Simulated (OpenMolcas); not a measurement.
**HF (hydrogen fluoride), step by step**

Aim: a series of 9 runs (HF/3-21G, CASSCF(8,5)/3-21G, CASPT2(8,5)/3-21G, CASPT2[IPEA 0](8,5)/3-21G, SC-NEVPT2(8,5)/3-21G, PC-NEVPT2(8,5)/3-21G, MC-PDFT[tPBE](8,5)/3-21G, MRCI(8,5)/3-21G, and more) of HF (hydrogen fluoride). 

The calculation is run with OpenMolcas 26.06.

## 1. The system as given

HF has 2 atoms, charge 0, and is taken as a singlet. As SMILES, `F`. The F1–H2 distance was set to 1.380 Å, away from the relaxed value.

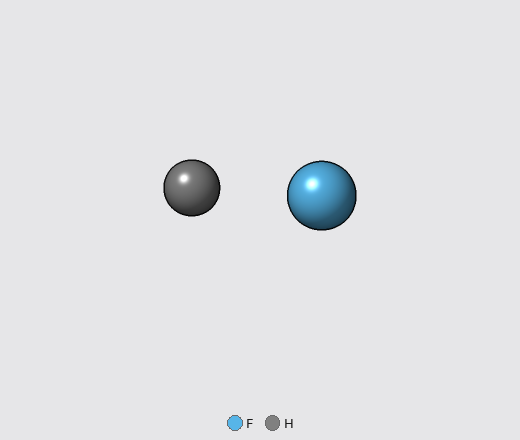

The structure, seen from a chosen angle (fluorine blue, hydrogen grey).

## 2. A single-point energy at HF/3-21G (run 1)

Input file step1.inp:

```
&GATEWAY
  BasLib=$CurrDir
  Coord
  2
  bohr
  F     -1.47392024     0.54648423    -0.74225041
  H      0.73699319    -0.27325440     0.37114221
  Basis=3-21G
  Group=NoSym

&SEWARD

&SCF
  PrOrbitals=1 1
```

The basis set 3-21G is read from a file made from the Basis Set Exchange's data (not shown).

The run is started by

```
$ export MOLCAS_MEM=1860
$ pymolcas step1.inp > step1.log
```

The program printed:

```text
--- Start Module: gateway ---
[...]
--- Stop Module: gateway /rc=_RC_ALL_IS_WELL_ ---
--- Start Module: seward ---
[...]
      Basis functions           11
--- Stop Module: seward /rc=_RC_ALL_IS_WELL_ ---
--- Start Module: scf ---
[...]
       Convergence after   8 Iterations
[...]
::    Total SCF energy                                -99.3670178651
[...]
      Total spin, S                                     0.0000000000
[...]
      Total electronic charge=   10.000000
      Total            charge=   -0.000000
[...]
      Dipole Moment (debye):
      Origin of the operator (angstrom)=   -0.7210    0.2673   -0.3631
                   X=  2.0149E+00               Y= -7.4707E-01               Z=  1.0147E+00           Total=  2.3765E+00
      Quadrupole Moment (debye*angstrom):
[...]
--- Stop Module: scf /rc=_RC_ALL_IS_WELL_ ---
[...]
```

Wall time 1.6 s (1 thread of Arm Neoverse V1, shared host); peak memory 0.37 GiB.

## 3. The energy at CASSCF(8,5)/3-21G (run 2)

Input file step2.inp:

```
* FH CASSCF
>>> EXPORT MOLCAS_PRINT=2

&GATEWAY
  BasLib=$CurrDir
  Coord
  2
  bohr
  F     -1.47392024     0.54648423    -0.74225041
  H      0.73699319    -0.27325440     0.37114221
  Basis=3-21G
  Group=NoSym

&SEWARD

&RASSCF
  FileOrb=$CurrDir/step1.ScfOrb
  Spin=1
  Nactel=8 0 0
  Inactive=1
  Ras2=5
  OrbListing=Nothing
  OrbAppear=Compact
```

The basis set 3-21G is read from a file made from the Basis Set Exchange's data (not shown).

The run is started by

```
$ export MOLCAS_MEM=1860
$ pymolcas step2.inp > step2.log
```

The program printed:

```text
--- Start Module: gateway ---
[...]
--- Stop Module: gateway /rc=_RC_ALL_IS_WELL_ ---
--- Start Module: seward ---
[...]
      Basis functions           11
--- Stop Module: seward /rc=_RC_ALL_IS_WELL_ ---
--- Start Module: rasscf ---
[...]
      Number of active orbitals                  5
[...]
      Spin quantum number                      0.0
[...]
      Active orbitals                            5
[...]
      Number of CSFs                            15
[...]
      Number of root(s) required                 1
[...]
      Convergence after  8 iterations
[...]
      printout of CI-coefficients larger than  0.05 for root  1
      energy=     -99.426791
      conf/sym  11111     Coeff  Weight
             1  22220  -0.96564 0.93247
             4  22202   0.25880 0.06698
      Natural orbitals and occupation numbers for root  1
      sym 1:   1.999557   1.999667   1.999667   1.866043   0.135067
      ************************************************************************************************************************
      *                                                    Final results                                                     *
[...]
::    RASSCF root number  1 Total energy:    -99.42679088
[...]
      Total electronic charge=   10.000000
      Total            charge=   -0.000000
[...]
      Dipole Moment (debye):
      Origin of the operator (angstrom)=   -0.7210    0.2673   -0.3631
                   X=  1.2591E+00               Y= -4.6685E-01               Z=  6.3409E-01           Total=  1.4851E+00
      Quadrupole Moment (debye*angstrom):
[...]
--- Stop Module: rasscf /rc=_RC_ALL_IS_WELL_ ---
[...]
```

Run time: 1.7 s. Hardware: 1 thread of Arm Neoverse V1, shared host; peak memory 0.37 GiB.

## 4. A single-point energy at CASPT2(8,5)/3-21G (run 3)

Input file step3.input:

```
* FH CASPT2
&GATEWAY
BasLib = $CurrDir
Coord
2
bohr
F     -1.47392024     0.54648423    -0.74225041
H      0.73699319    -0.27325440     0.37114221
Basis = 3-21G
Group = NoSym
&SEWARD
&RASSCF
FileOrb = $CurrDir/step2.RasOrb
Spin = 1
Nactel = 8 0 0
Inactive = 1
Ras2 = 5
OrbListing = Nothing
OrbAppear = Compact
&CASPT2
IPEA = 0.25
Imaginary = 0.1
Frozen = 1
```

The basis set 3-21G is read from a file made from the Basis Set Exchange's data (not shown).

The run is started by

```
$ export MOLCAS_MEM=1860
$ pymolcas step3.input > step3.log
```

The program printed:

```text
--- Start Module: gateway ---
[...]
--- Stop Module: gateway /rc=_RC_ALL_IS_WELL_ ---
[...]
      Basis functions           11
[...]
--- Start Module: rasscf ---
[...]
      Number of active orbitals                  5
[...]
      Spin quantum number                      0.0
[...]
      Active orbitals                            5
[...]
      Number of CSFs                            15
[...]
      Number of root(s) required                 1
[...]
      Convergence after  4 iterations
[...]
      printout of CI-coefficients larger than  0.05 for root  1
      energy=     -99.426791
      conf/sym  11111     Coeff  Weight
             1  22220  -0.96564 0.93247
             4  22202   0.25880 0.06698
      Natural orbitals and occupation numbers for root  1
      sym 1:   1.999557   1.999667   1.999667   1.866043   0.135067
      ************************************************************************************************************************
      *                                                    Final results                                                     *
[...]
::    RASSCF root number  1 Total energy:    -99.42679088
[...]
      Total electronic charge=   10.000000
      Total            charge=   -0.000000
[...]
      Dipole Moment (debye):
      Origin of the operator (angstrom)=   -0.7210    0.2673   -0.3631
                   X=  1.2591E+00               Y= -4.6685E-01               Z=  6.3409E-01           Total=  1.4851E+00
      Quadrupole Moment (debye*angstrom):
[...]
--- Stop Module: rasscf /rc=_RC_ALL_IS_WELL_ ---
--- Start Module: caspt2 ---
[...]
 ###    WARNING: User changed nr of frozen orbitals.                         ###
 ###############################################################################
[...]
      E2 (Variational):          -0.0916927680
      Total energy:             -99.5184836480
[...]
      Reference weight:           0.98430
[...]
::    CASPT2 Root  1     Total energy:    -99.51848365
[...]
--- Stop Module: caspt2 /rc=_RC_ALL_IS_WELL_ ---
[...]
```

Run time: 1.7 s. Hardware: 1 thread of Arm Neoverse V1, shared host; peak memory 0.37 GiB.

Runs 4 to 8 aren't shown in full; the table further down has their settings and results.

## 5. The energy at MRACPF(8,5)/3-21G (run 9)

Input file step9.input:

```
* FH MR-ACPF

&gateway
 baslib
 $CurrDir
 coord
 2
 bohr
 F     -1.47392024     0.54648423    -0.74225041
 H      0.73699319    -0.27325440     0.37114221
 basis
 3-21G
 group
 NoSym

&seward

&rasscf
 fileorb
 $CurrDir/step2.RasOrb
 spin
 1
 nactel
 8 0 0
 inactive
 1
 ras2
 5
 orblisting
 Nothing
 orbappear
 Compact

&motra
 lumorb
 frozen
 1

&guga
 electrons
 8
 spin
 1
 inactive
 0
 active
 5
 ciall
 1

&mrci
 acpf
```

The basis set 3-21G is read from a file made from the Basis Set Exchange's data (not shown).

The run is started by

```
$ export MOLCAS_MEM=1860
$ pymolcas step9.input > step9.log
```

The program printed:

```text
--- Start Module: gateway ---
[...]
--- Stop Module: gateway /rc=_RC_ALL_IS_WELL_ ---
[...]
      Basis functions           11
[...]
      Number of active orbitals                  5
[...]
      Spin quantum number                      0.0
[...]
      Active orbitals                            5
[...]
      Number of CSFs                            15
[...]
      Number of root(s) required                 1
[...]
      Convergence after  4 iterations
[...]
      printout of CI-coefficients larger than  0.05 for root  1
      energy=     -99.426791
      conf/sym  11111     Coeff  Weight
             1  22220  -0.96564 0.93247
             4  22202   0.25880 0.06698
      Natural orbitals and occupation numbers for root  1
      sym 1:   1.999557   1.999667   1.999667   1.866043   0.135067
      ************************************************************************************************************************
      *                                                    Final results                                                     *
[...]
::    RASSCF root number  1 Total energy:    -99.42679088
[...]
      Dipole Moment (debye):
      Origin of the operator (angstrom)=   -0.7210    0.2673   -0.3631
                   X=  1.2591E+00               Y= -4.6685E-01               Z=  6.3409E-01           Total=  1.4851E+00
      Quadrupole Moment (debye*angstrom):
[...]
      *** WARNING: Default frozen orbitals is overwritten by user input.
      *** Default values:   1
[...]
--- Start Module: guga ---
[...]
--- Stop Module: guga /rc=_RC_ALL_IS_WELL_ ---
--- Start Module: mrci ---
[...]
       USE THE DEFAULT ACPF G-VALUE GFAC=  0.25000000000000000
[...]
    MR ACPF CALCULATION.
[...]
            REFERENCE CI ENERGY:   -99.42679088
[...]
        ACPF CORRELATION ENERGY:    -0.09441697
                    ACPF ENERGY:   -99.52120785
[...]
      Total electronic charge=   10.000000
      Total            charge=   -0.000000
[...]
  ACPF State   1     Total energy:    -99.52120785
[...]
--- Stop Module: mrci /rc=_RC_ALL_IS_WELL_ ---
[...]
```

It took 1.8 s on 1 thread of Arm Neoverse V1, shared host; peak memory 0.37 GiB.

## 6. Overview of the runs

```
run                      level   active rule  inactive  energy (Eh)  dipole moment (D) of the reference  wall time
  1                   HF/3-21G             –         –   -99.367018                                2.38      1.6 s
  2          CASSCF(8,5)/3-21G  full valence         1   -99.426791                                1.49      1.7 s
  3          CASPT2(8,5)/3-21G  full valence         1   -99.518484                                1.49      1.7 s
  4  CASPT2[IPEA 0](8,5)/3-21G  full valence         1   -99.519029                                1.49      1.7 s
  5       SC-NEVPT2(8,5)/3-21G  full valence         1   -99.510577                                1.49      1.7 s
  6       PC-NEVPT2(8,5)/3-21G  full valence         1   -99.511360                                1.49      1.7 s
  7   MC-PDFT[tPBE](8,5)/3-21G  full valence         1   -99.692363                                1.49      1.8 s
  8            MRCI(8,5)/3-21G  full valence         1   -99.520036                                1.49      1.8 s
  9          MRACPF(8,5)/3-21G  full valence         1   -99.521208                                1.49      1.8 s
```

## 7. What came out

| quantity | value |
| --- | --- |
| run 9, MRACPF(8,5)/3-21G: total energy | -99.52121 Eh |
| run 9, MRACPF(8,5)/3-21G: dipole moment (CASSCF density) | 1.49 D |

**Reading.** Below the HF energy at the same shape and in the same basis (3-21G): CASSCF(8,5) -59.8 mEh; CASPT2(8,5) -151.5 mEh; CASPT2[IPEA 0](8,5) -152.0 mEh; SC-NEVPT2(8,5) -143.6 mEh; PC-NEVPT2(8,5) -144.3 mEh; MRCI(8,5) -153.0 mEh. Active-space methods hold only the correlation inside their space unless a perturbation or CI step follows. All runs together took 15 s, the longest 1.8 s.
